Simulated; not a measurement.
# triplet C2H7BO at 6 levels

Wanted: a comparison of 6 runs (UHF/3-21G, U-wB97M-V/def2-SVP, UB2PLYP/def2-SVP, UB3LYP/def2-SVP, UBLYP/def2-SVP, RPA@PBE/def2-SVP) of triplet C2H7BO. 

Program for the calculation: unnamed code.

62 further runs of the same task are left out: 62 set aside as unsound or not needed.

## Step 1: Starting point

C2H7BO: 11 atoms, total charge 0, spin state triplet. SMILES of the parent species: `CCBO`. The shape is that of a PBE0-D4/def2-TZVP optimisation. This is one conformer, not always the lowest. That shape belongs to the parent species and isn't relaxed for this state.

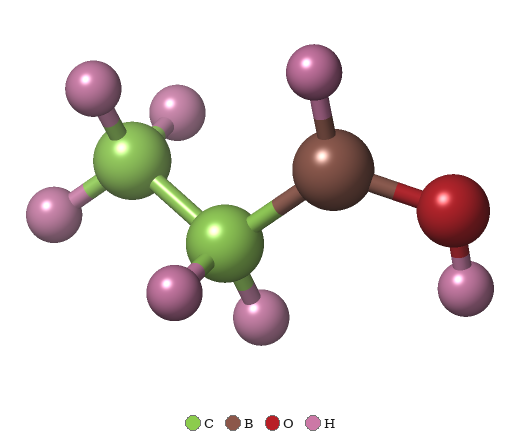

Viewed from a chosen angle; carbon green, boron brown, oxygen red, hydrogen pink.

## Step 2: A single-point energy at UHF/3-21G (run 1)

The input, input.yaml:

```yaml
crystal:
  periodic: [false, false, false]
  atoms:
    - {symbol: C, position_ang: [-0.556200, 1.314000, 0.194100]}
    - {symbol: C, position_ang: [-0.148100, -0.126400, 0.498700]}
    - {symbol: B, position_ang: [0.844200, -0.749700, -0.545000]}
    - {symbol: O, position_ang: [0.775200, -2.034600, -0.968200]}
    - {symbol: H, position_ang: [-1.123600, 1.378600, -0.737900]}
    - {symbol: H, position_ang: [-1.178100, 1.737200, 0.986300]}
    - {symbol: H, position_ang: [0.322300, 1.954000, 0.082400]}
    - {symbol: H, position_ang: [-1.037300, -0.754700, 0.640300]}
    - {symbol: H, position_ang: [0.380300, -0.147700, 1.464300]}
    - {symbol: H, position_ang: [1.748300, -0.108300, -1.010000]}
    - {symbol: H, position_ang: [0.038500, -2.519500, -0.584400]}
basis:
  gaussian: {orbitals: 3-21G.json}
magnetization: {spin_polarized: true, initial_magnetization: 2}
hamiltonian: {xc: hf}
accuracy: high
output: {orbitals: {seedname: orbitals}}
```

The basis set 3-21G is read from a file made from the Basis Set Exchange's data (not shown).

Run with:

```
$ dft run input.yaml --threads 1 --pin off --max-ram 3480MiB --events-out events.jsonl --progress --plain --runs-dir runs
```

Log:

```text
Warning: RAYON_NUM_THREADS=1 ignored (pool sized by the plan → 1); use --threads N
Functional definition: HF
  name "HF"
  exchange = exact_x
  correlation = 0
1204 factors; integrals over basis functions are off by at most 1.0e-8 eV
mean field evaluation 1: about -4844.8363 eV, gradient 2.2e1 eV
mean field evaluation 2: about -4845.2545 eV, gradient 2.2e1 eV
mean field evaluation 4: about -4847.8473 eV, gradient 2.9e0 eV
mean field evaluation 8: about -4847.9500 eV, gradient 4.4e-1 eV
mean field evaluation 16: about -4847.9560 eV, gradient 8.9e-6 eV
mean field evaluation 32: about -4847.9455 eV, gradient 3.5e-1 eV
mean field evaluation 64: about -4847.7223 eV, gradient 8.8e-1 eV
mean field -4847.95596602 eV, -178.1590956887 hartree, gradient 1.8e-8 eV, S^2 2.010619; 1 other end points of the search recorded, 0 dependent functions left out
reference -4847.95596602 eV, -178.1590956887 hartree; 17, 15 occupied and 33, 35 virtual orbitals, 1204 factors
Total energy: -4847.95596602 eV, -178.1590956887 hartree
```

It took 1.7 s on 1 thread of Arm Neoverse V1, shared host; peak memory 0.13 GiB.

## Step 3: A single-point energy at U-wB97M-V/def2-SVP (run 2)

The input, in.yaml:

```yaml
basis:
  gaussian:
    orbitals: def2-SVP
crystal:
  periodic: [false, false, false]
  atoms:
    - {symbol: C, position_ang: [-0.556200, 1.314000, 0.194100]}
    - {symbol: C, position_ang: [-0.148100, -0.126400, 0.498700]}
    - {symbol: B, position_ang: [0.844200, -0.749700, -0.545000]}
    - {symbol: O, position_ang: [0.775200, -2.034600, -0.968200]}
    - {symbol: H, position_ang: [-1.123600, 1.378600, -0.737900]}
    - {symbol: H, position_ang: [-1.178100, 1.737200, 0.986300]}
    - {symbol: H, position_ang: [0.322300, 1.954000, 0.082400]}
    - {symbol: H, position_ang: [-1.037300, -0.754700, 0.640300]}
    - {symbol: H, position_ang: [0.380300, -0.147700, 1.464300]}
    - {symbol: H, position_ang: [1.748300, -0.108300, -1.010000]}
    - {symbol: H, position_ang: [0.038500, -2.519500, -0.584400]}
accuracy: high
output: {orbitals: {seedname: orbitals}}
magnetization:
  spin_polarized: true
  initial_magnetization: 2
hamiltonian:
  xc: {name: wB97M-V}
```

Run with:

```
$ dft run in.yaml --threads 1 --pin off --max-ram 3480MiB --events-out events.jsonl --progress --plain --runs-dir runs
```

Log:

```text
Warning: RAYON_NUM_THREADS=1 ignored (pool sized by the plan → 1); use --threads N
Functional definition: wB97M-V
  name "wB97M-V"
  parameter omega = 0.3/bohr
  parameter cx = 0.15
  parameter cx01 = 1.007
  parameter cx10 = 0.259
  parameter css00 = 0.443
  parameter css04 = -1.437
  parameter css10 = -4.535
  parameter css20 = -3.390
  parameter css43 = 4.278
  parameter cos00 = 1.000
  parameter cos10 = 1.358
  parameter cos20 = 2.924
  parameter cos21 = -8.812
  parameter cos60 = -1.390
  parameter cos61 = 9.142
  parameter b = 6.0
  parameter c = 0.01
  gx(w, u) = 1 - cx + cx01*u + cx10*w
  gss(w, u) = css00 + css04*u^4 + css10*w + css20*w^2 + css43*w^4*u^3
  gos(w, u) = cos00 + cos10*w + (cos20 + cos21*u)*w^2 + (cos60 + cos61*u)*w^6
  exchange = spin_sum(e_x_unif_sr(omega)*gx(b97_w, b97_u_x)) + cx*exact_x_sr(omega) + exact_x_lr(omega)
  correlation = spin_sum(e_c_pw_mod_same_spin*gss(b97_w, b97_u_same))
      + integral(e_c_pw_mod_opposite_spin*gos(b97_w_opposite, b97_u_opposite)) + vv10(b, c)
2237 factors; integrals over basis functions are off by at most 7.9e-9 eV
378 factors; integrals over basis functions are off by at most 2.5e-9 eV
mean field evaluation 1: about -4895.6989 eV, gradient 3.1e1 eV
mean field evaluation 2: about -4896.6908 eV, gradient 3.0e1 eV
mean field evaluation 4: about -4899.9827 eV, gradient 1.6e0 eV
mean field evaluation 8: about -4900.1608 eV, gradient 2.3e-1 eV
mean field evaluation 16: about -4900.1633 eV, gradient 3.0e-3 eV
mean field evaluation 32: about -4900.1633 eV, gradient 9.7e-6 eV
mean field -4900.16333969 eV, -180.0776812836 hartree, gradient 4.4e-8 eV, S^2 2.003396; 2 other end points of the search recorded, 0 dependent functions left out
reference -4900.16334401 eV, -180.0776814424 hartree; 17, 15 occupied and 74, 76 virtual orbitals, 2237 factors
Total energy: -4900.16334401 eV, -180.0776814424 hartree
```

Wall time 2.9 min (1 thread of Arm Neoverse V1, shared host); peak memory 1 GiB.

Runs 3 to 5 aren't shown in full; the table further down has their settings and results.

## Step 4: The energy at RPA@PBE/def2-SVP (run 6)

The input, molecule.yaml:

```yaml
crystal:
  periodic: [false, false, false]
  atoms:
    - {symbol: C, position_ang: [-0.556200, 1.314000, 0.194100]}
    - {symbol: C, position_ang: [-0.148100, -0.126400, 0.498700]}
    - {symbol: B, position_ang: [0.844200, -0.749700, -0.545000]}
    - {symbol: O, position_ang: [0.775200, -2.034600, -0.968200]}
    - {symbol: H, position_ang: [-1.123600, 1.378600, -0.737900]}
    - {symbol: H, position_ang: [-1.178100, 1.737200, 0.986300]}
    - {symbol: H, position_ang: [0.322300, 1.954000, 0.082400]}
    - {symbol: H, position_ang: [-1.037300, -0.754700, 0.640300]}
    - {symbol: H, position_ang: [0.380300, -0.147700, 1.464300]}
    - {symbol: H, position_ang: [1.748300, -0.108300, -1.010000]}
    - {symbol: H, position_ang: [0.038500, -2.519500, -0.584400]}
basis:
  gaussian:
    orbitals: def2-SVP
magnetization:
  spin_polarized: true
  initial_magnetization: 2
hamiltonian:
  xc: {name: PBE}
correlation:
  method: rpa
  frozen_orbitals: {B: 1, C: 1, H: 0, O: 1}
accuracy: high
```

Run with:

```
$ dft run molecule.yaml --threads 1 --pin off --max-ram 3480MiB --events-out events.jsonl --progress --plain --runs-dir runs
```

Log:

```text
Warning: RAYON_NUM_THREADS=1 ignored (pool sized by the plan → 1); use --threads N
Functional definition: PBE
  name "PBE"
  parameter kappa = 0.804
  parameter beta = 0.06672455060314922
  exchange = pbe_x(kappa = kappa, mu = beta*pi^2/3)
  correlation = pbe_c(beta = beta)
2237 factors; integrals over basis functions are off by at most 7.9e-9 eV
mean field evaluation 1: about -4885.8531 eV, gradient 4.8e1 eV
mean field evaluation 2: about -4885.8494 eV, gradient 4.8e1 eV
mean field evaluation 4: about -4896.4628 eV, gradient 9.6e0 eV
mean field evaluation 8: about -4896.8718 eV, gradient 3.0e-1 eV
mean field evaluation 16: about -4896.8724 eV, gradient 2.4e-4 eV
mean field evaluation 32: about -4893.5665 eV, gradient 5.6e0 eV
mean field evaluation 64: about -4881.4237 eV, gradient 4.4e1 eV
mean field -4896.87237035 eV, -179.9567403912 hartree, gradient 5.3e-8 eV, S^2 2.002235; 5 other end points of the search recorded, 0 dependent functions left out
4 core orbitals not correlated: weight in the atoms' cores, before any rotation towards them, 1.000 or more for the frozen orbitals, at most 0.000 for the correlated occupied ones
reference -4870.47591798 eV, -178.9866886588 hartree; 13, 11 occupied and 74, 76 virtual orbitals, 2237 factors
Total energy: -4896.49460755 eV, -179.9428578641 hartree
```

Run time: 26 s. Hardware: 1 thread of Arm Neoverse V1, shared host; peak memory 0.47 GiB.

## Step 5: The series

```csv
run,level,frozen core orbitals,energy (Eh),HOMO energy (eV),⟨S²⟩,wall time
1,UHF/3-21G,–,-178.159096,-4.50,2.011,1.7 s
2,U-wB97M-V/def2-SVP,–,-180.077681,-4.02,2.003,2.9 min
3,UB2PLYP/def2-SVP,4,-179.978977,-3.03,2.008,21 s
4,UB3LYP/def2-SVP,–,-180.195331,-1.87,2.004,17 s
5,UBLYP/def2-SVP,–,-180.108251,-0.86,2.002,14 s
6,RPA@PBE/def2-SVP,4,-179.942858,–,2.002,26 s
```

## Step 6: Results

| quantity | value |
| --- | --- |
| run 6: total energy | -179.94286 Eh |
| run 6: RPA correlation energy (valence) | -956.2 mEh |
| run 6: ⟨S²⟩ of the reference determinant | 2.002 |

What this shows: Totals of different functionals can't be ranked against each other. All runs together took 4.3 min, the longest 2.9 min.
